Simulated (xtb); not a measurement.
# C3H7NO (SMILES NCC1CO1) at GFN2-xTB

Wanted: a geometry optimisation of C3H7NO. 

The calculation is run with xtb 6.7.1.

5 further runs of the same task are left out: 5 set aside as unsound or not needed.

**1. Starting point**

C3H7NO has 12 atoms, charge 0, and is taken as a singlet. SMILES: `NCC1CO1`. Geometry: relaxed at GFN2-xTB. This is one conformer, not always the lowest. The run starts from this shape.

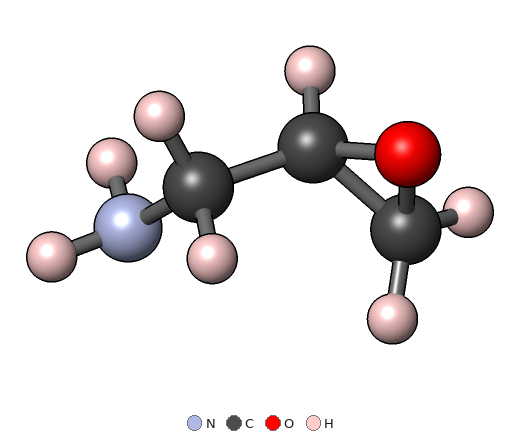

Viewed from a chosen angle; nitrogen light blue, carbon dark grey, oxygen red, hydrogen pink.

**2. A structure relaxation at GFN2-xTB**

Input file mol.xyz:

```xyz
12
start
N     -0.48580     1.63135     0.21961
C      0.27147     0.50538     0.74453
C      0.52072    -0.49483    -0.36370
C     -0.48962    -1.49245    -0.71973
O      0.66817    -1.83722    -0.01431
H     -0.68426     2.29533     0.95939
H      0.04953     2.11452    -0.49444
H      1.24245     0.79075     1.18535
H     -0.32528     0.02677     1.52537
H      1.19360    -0.15161    -1.14831
H     -1.41336    -1.52857    -0.15578
H     -0.54762    -1.85943    -1.73798
```

The run is started by

```bash
$ xtb mol.xyz -u 0 -o vtight -P 1 | tee xtb.out
```

Standard output:

```text
* xtb version 6.7.1
   ID    Z sym.   atoms
    1    7 N      1
    2    6 C      2-4
    3    8 O      5
    4    1 H      6-12

           -------------------------------------------------
          |                Calculation Setup                |
           -------------------------------------------------

          program call               : xtb mol.xyz -u 0 -o vtight -P 1
          coordinate file            : mol.xyz
          omp threads                :                     1

           -------------------------------------------------
          |                 G F N 2 - x T B                 |
           -------------------------------------------------

      * Hamiltonian:
        H0-scaling (s, p, d)           1.850000    2.230000    2.230000
        zeta-weighting                 0.500000
      * Dispersion:
        s8                             2.700000
        a1                             0.520000
        a2                             5.000000
        s9                             5.000000
      * Repulsion:
        kExp                           1.500000    1.000000
        rExp                           1.000000
      * Coulomb:
        alpha                          2.000000
        third order                    shell-resolved
        anisotropic                    true
        a3                             3.000000
        a5                             4.000000
        cn-shift                       1.200000
        cn-exp                         4.000000
        max-rad                        5.000000

          ...................................................
          :                      SETUP                      :
          :.................................................:
          :  # basis functions                  27          :
          :  # atomic orbitals                  27          :
          :  # shells                           17          :
          :  # electrons                        30          :
          :  max. iterations                   250          :
          :  Hamiltonian                  GFN2-xTB          :
          :  restarted?                      false          :
          :  GBSA solvation                  false          :
          :  PC potential                    false          :
          :  electronic temp.          300.0000000     K    :
          :  accuracy                    1.0000000          :
          :  -> integral cutoff          0.2500000E+02      :
          :  -> integral neglect         0.1000000E-07      :
          :  -> SCF convergence          0.1000000E-05 Eh   :
          :  -> wf. convergence          0.1000000E-03 e    :
          :  Broyden damping             0.4000000          :
          :  net charge                          0          :
          :  unpaired electrons                  0          :
          ...................................................

 iter      E             dE          RMSdq      gap      omega  full diag
   1    -17.0846911 -0.170847E+02  0.406E+00    7.67       0.0  T
   2    -17.1144620 -0.297709E-01  0.210E+00    7.92       1.0  T
   3    -17.1152759 -0.813835E-03  0.846E-01    8.11       1.0  T
[... 6 lines of this table left out ...]
  10    -17.1155505 -0.630305E-09  0.162E-04    7.95     177.9  T

   *** convergence criteria satisfied after 10 iterations ***

         #    Occupation            Energy/Eh            Energy/eV
      -------------------------------------------------------------
         1        2.0000           -0.7174865             -19.5238
       ...           ...                  ...                  ...
         9        2.0000           -0.5218286             -14.1997
        10        2.0000           -0.4989337             -13.5767
        11        2.0000           -0.4852277             -13.2037
[... 8 lines of this table left out ...]
        20                          0.1104154               3.0046
       ...                                ...                  ...
        27                          0.3498999               9.5213
      -------------------------------------------------------------
                  HL-Gap            0.2920639 Eh            7.9475 eV
             Fermi-level           -0.2332455 Eh           -6.3469 eV

 SCC (total)                   0 d,  0 h,  0 min,  0.011 sec
 SCC setup                      ...        0 min,  0.000 sec (  1.231%)
 Dispersion                     ...        0 min,  0.000 sec (  0.789%)
 classical contributions        ...        0 min,  0.000 sec (  0.257%)
 integral evaluation            ...        0 min,  0.001 sec ( 12.379%)
 iterations                     ...        0 min,  0.006 sec ( 49.569%)
 molecular gradient             ...        0 min,  0.004 sec ( 33.017%)
 printout                       ...        0 min,  0.000 sec (  2.514%)

[... 3 lines left out ...]
         :: total energy             -16.932585811273 Eh    ::
[... 39 lines left out ...]
          :   energy convergence         0.1000000E-06 Eh   :
          :   grad. convergence          0.2000000E-03 Eh/α :
[... 26 lines left out ...]
 * total energy  :   -16.9325858 Eh     change       -0.1109051E-09 Eh
[... 15 lines left out ...]
 * total energy  :   -16.9325872 Eh     change       -0.1391289E-05 Eh
[... 16 lines left out ...]
 * total energy  :   -16.9325886 Eh     change       -0.1408356E-05 Eh
[... 15 lines left out ...]
 * total energy  :   -16.9325891 Eh     change       -0.4653193E-06 Eh
[... 15 lines left out ...]
 * total energy  :   -16.9325893 Eh     change       -0.2080845E-06 Eh
[... 15 lines left out ...]
 * total energy  :   -16.9325894 Eh     change       -0.6879919E-07 Eh
[... 4 lines left out ...]
   *** GEOMETRY OPTIMIZATION CONVERGED AFTER 6 ITERATIONS ***
[... 2 lines left out ...]
 total energy gain   :        -0.0000035 Eh       -0.0022 kcal/mol
[... 15 lines left out ...]
 final structure:
[... 40 lines left out ...]
          |                Final Singlepoint                |
[... 18 lines left out ...]
          :  -> SCF convergence          0.1000000E-05 Eh   :
          :  -> wf. convergence          0.1000000E-03 e    :
[... 10 lines left out ...]
   *** convergence criteria satisfied after 3 iterations ***
[... 16 lines left out ...]
 SCC (total)                   0 d,  0 h,  0 min,  0.007 sec
 SCC setup                      ...        0 min,  0.000 sec (  1.519%)
 Dispersion                     ...        0 min,  0.000 sec (  0.824%)
 classical contributions        ...        0 min,  0.000 sec (  0.319%)
 integral evaluation            ...        0 min,  0.001 sec ( 18.777%)
 iterations                     ...        0 min,  0.002 sec ( 31.034%)
 molecular gradient             ...        0 min,  0.003 sec ( 44.987%)
 printout                       ...        0 min,  0.000 sec (  2.162%)

         :::::::::::::::::::::::::::::::::::::::::::::::::::::
         ::                     SUMMARY                     ::
         :::::::::::::::::::::::::::::::::::::::::::::::::::::
         :: total energy             -16.932589353234 Eh    ::
         :: gradient norm              0.000049143923 Eh/a0 ::
         :: HOMO-LUMO gap              7.946546943668 eV    ::
         ::.................................................::
         :: SCC energy               -17.115547167668 Eh    ::
         :: -> isotropic ES            0.029695474119 Eh    ::
         :: -> anisotropic ES          0.002459350993 Eh    ::
         :: -> anisotropic XC          0.006666814322 Eh    ::
         :: -> dispersion             -0.005524348969 Eh    ::
         :: repulsion energy           0.182957814433 Eh    ::
         :: add. restraining           0.000000000000 Eh    ::
         :: total charge               0.000000000000 e     ::
         :::::::::::::::::::::::::::::::::::::::::::::::::::::

           -------------------------------------------------
          |                Property Printout                |
           -------------------------------------------------

    * Orbital Energies and Occupations

         #    Occupation            Energy/Eh            Energy/eV
      -------------------------------------------------------------
         1        2.0000           -0.7176113             -19.5272
       ...           ...                  ...                  ...
         3        2.0000           -0.6251474             -17.0111
         4        2.0000           -0.6128226             -16.6758
         5        2.0000           -0.5898879             -16.0517
[... 21 lines of this table left out ...]
        27                          0.3498067               9.5187
      -------------------------------------------------------------
                  HL-Gap            0.2920302 Eh            7.9465 eV
             Fermi-level           -0.2332971 Eh           -6.3483 eV

     #   Z          covCN         q      C6AA      α(0)
     1   7 N        2.631    -0.343    28.840     7.976
     2   6 C        3.731     0.012    20.465     6.457
     3   6 C        3.735     0.105    18.929     6.209
[... 8 lines of this table left out ...]
    12   1 H        0.925     0.043     2.410     2.428

 Mol. C6AA /au·bohr⁶  :       1106.294280
 Mol. C8AA /au·bohr⁸  :      23089.478688
 Mol. α(0) /au        :         48.970059

Wiberg/Mayer (AO) data.
largest (>0.10) Wiberg bond orders for each atom

 ---------------------------------------------------------------------------
     #   Z sym  total        # sym  WBO       # sym  WBO       # sym  WBO
 ---------------------------------------------------------------------------
     1   7 N    2.999 --     2 C    1.024     7 H    0.968     6 H    0.965
     2   6 C    3.987 --     1 N    1.024     3 C    0.995     9 H    0.972
                             8 H    0.964
     3   6 C    3.912 --     2 C    0.995     4 C    0.986    10 H    0.963
                             5 O    0.948
     4   6 C    3.905 --     3 C    0.986    12 H    0.974    11 H    0.973
                             5 O    0.950
     5   8 O    1.982 --     4 C    0.950     3 C    0.948
     6   1 H    0.978 --     1 N    0.965
     7   1 H    0.981 --     1 N    0.968
[... 4 lines of this table left out ...]
    12   1 H    0.998 --     4 C    0.974
 ---------------------------------------------------------------------------

Topologies differ in total number of bonds
Writing topology from bond orders to xtbtopo.mol

molecular dipole:
                 x           y           z       tot (Debye)
 q only:       -0.313       0.714      -0.160
   full:       -0.019       0.902      -0.088       2.305
molecular quadrupole (traceless):
                xx          xy          yy          xz          yz          zz
 q only:       -0.402       3.450      -1.652      -0.232       1.672       2.054
  q+dip:       -1.335       6.150      -1.965      -1.879       3.237       3.300
   full:       -1.582       5.601      -1.261      -1.334       2.914       2.843

           -------------------------------------------------
          |                Geometry Summary                 |
           -------------------------------------------------

      molecular mass/u    :       73.0939011
   center of mass at/Å    :        0.0966102      -0.3087789      -0.0148970
  moments of inertia/u·Å² :        0.3660962E+02   0.1546470E+03   0.1700104E+03
rotational constants/cm⁻¹ :        0.4604700E+00   0.1090072E+00   0.9915648E-01

 * 12 selected distances

     #   Z          #   Z                                           value/Å
     1   7 N        2   6 C                                       1.4552150
     2   6 C        3   6 C                                       1.5133634 (max)
     3   6 C        4   6 C                                       1.4637419
     3   6 C        5   8 O                                       1.3947460
     4   6 C        5   8 O                                       1.3991008
     1   7 N        6   1 H                                       1.0138046 (min)
     1   7 N        7   1 H                                       1.0148480
     2   6 C        8   1 H                                       1.1037907
     2   6 C        9   1 H                                       1.0931659
     3   6 C       10   1 H                                       1.0890700
     4   6 C       11   1 H                                       1.0829682
     4   6 C       12   1 H                                       1.0837828

 * 5 distinct bonds (by element types)

   Z      Z             #   av. dist./Å        max./Å        min./Å
   1 H    6 C           5     1.0905555     1.1037907     1.0829682
   6 C    6 C           2     1.4885527     1.5133634     1.4637419
   1 H    7 N           2     1.0143263     1.0148480     1.0138046
   6 C    7 N           1     1.4552150     1.4552150     1.4552150
   6 C    8 O           2     1.3969234     1.3991008     1.3947460

optimized geometry written to: xtbopt.xyz

           -------------------------------------------------
          | TOTAL ENERGY              -16.932589353234 Eh   |
          | GRADIENT NORM               0.000049143923 Eh/α |
          | HOMO-LUMO GAP               7.946546943668 eV   |
           -------------------------------------------------

------------------------------------------------------------------------
------------------------------------------------------------------------
 total:
 * wall-time:     0 d,  0 h,  0 min,  0.094 sec
 *  cpu-time:     0 d,  0 h,  0 min,  0.092 sec
 * ratio c/w:     0.987 speedup
 SCF:
 * wall-time:     0 d,  0 h,  0 min,  0.011 sec
 *  cpu-time:     0 d,  0 h,  0 min,  0.011 sec
 * ratio c/w:     1.000 speedup
 ANC optimizer:
 * wall-time:     0 d,  0 h,  0 min,  0.063 sec
 *  cpu-time:     0 d,  0 h,  0 min,  0.063 sec
 * ratio c/w:     0.995 speedup
```

Standard error:

```text
normal termination of xtb
```

Wall time 0.13 s (1 thread of Intel Xeon at 2.50GHz (Skylake/Cascade Lake), shared host).

The path in brief:

```tsv
step	energy from the first frame kept (eV)
0	0.0000
1	0.0000
2	-0.0001
3	-0.0001
4	-0.0001
5	-0.0001
```

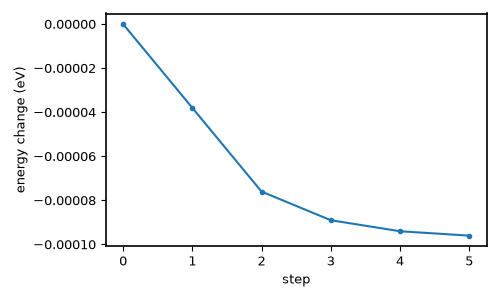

Energy along the run.

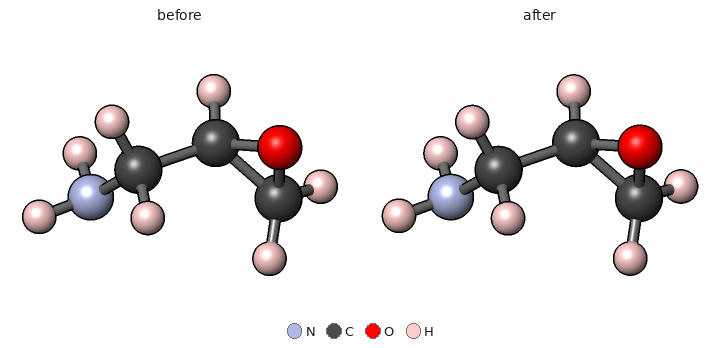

Before and after, at one scale.

After the run. Bond lengths: N1–C2 1.455 Å, C2–C3 1.513 Å, C3–C4 1.464 Å, C3–O5 1.395 Å, C4–O5 1.399 Å, N1–H6 1.014 Å, N1–H7 1.015 Å, C2–H8 1.104 Å, C2–H9 1.093 Å, C3–H10 1.089 Å, C4–H11 1.083 Å, C4–H12 1.084 Å. Some angles: N1–C2–C3 109.4°, C2–C3–C4 121.0°, C2–C3–O5 118.0°, C4–C3–O5 58.5°, C3–C4–O5 58.3°, C3–O5–C4 63.2°, N1–C2–H8 113.7°, N1–C2–H9 108.2°, C3–C2–H8 108.6°, C3–C2–H9 108.9°.

**3. Results**

Level: GFN2-xTB.

| quantity | value |
| --- | --- |
| total energy at the end | -16.93259 Eh |
| dipole moment | 2.31 D |
| HOMO energy | -10.32 eV |
| LUMO energy | -2.38 eV |
| HOMO–LUMO gap | 7.95 eV |
| dispersion energy | -14.50 kJ/mol |
| mean polarisability (D4 model) | 49.0 bohr³ |

What this shows: At the final geometry: Bond lengths: N1–C2 1.455 Å, C2–C3 1.513 Å, C3–C4 1.464 Å, C3–O5 1.395 Å, C4–O5 1.399 Å, N1–H6 1.014 Å, N1–H7 1.015 Å, C2–H8 1.104 Å, C2–H9 1.093 Å, C3–H10 1.089 Å, C4–H11 1.083 Å, C4–H12 1.084 Å. Some angles: N1–C2–C3 109.4°, C2–C3–C4 121.0°, C2–C3–O5 118.0°, C4–C3–O5 58.5°, C3–C4–O5 58.3°, C3–O5–C4 63.2°, N1–C2–H8 113.7°, N1–C2–H9 108.2°, C3–C2–H8 108.6°, C3–C2–H9 108.9°. The optimisation took 6 steps and changed the energy by -0.000 eV. Mulliken charges run from -0.34 on N1 to +0.15 on H6.
